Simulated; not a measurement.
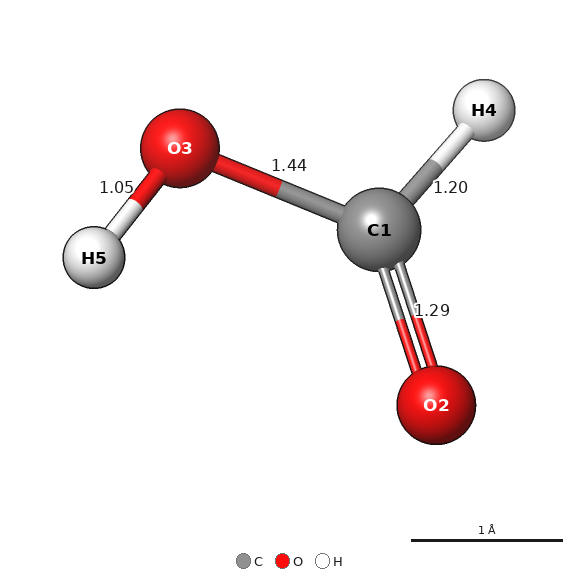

The species is neutral and a spin singlet. Geometry: a fixed input geometry, not necessarily a minimum. Basis: cc-pVDZ. Computed at fixed atoms with the program. R, U and RO name restricted, unrestricted and restricted open-shell orbitals; core potentials come with def2 and Stuttgart sets past Kr, some runs use density fitting (about 1 meV), and each entry rests on the lowest determinant that the runs found.

```xyz
5
charge 0, multiplicity 1
C     0.0000   -0.4388   -0.1021
O     0.0000   -0.3914    1.1886
O     0.0000    0.7063   -0.9726
H     0.0000   -1.4441   -0.7560
H     0.0000    1.5580   -0.3598
```

Give total energies (hartree) and correlation energies for R-MP2 (3 frozen); RHF.

```
          method  energy (Eh)  correlation (mEh)
             RHF    -188.7353                  –
R-MP2 (3 frozen)    -189.2561             -520.8
```
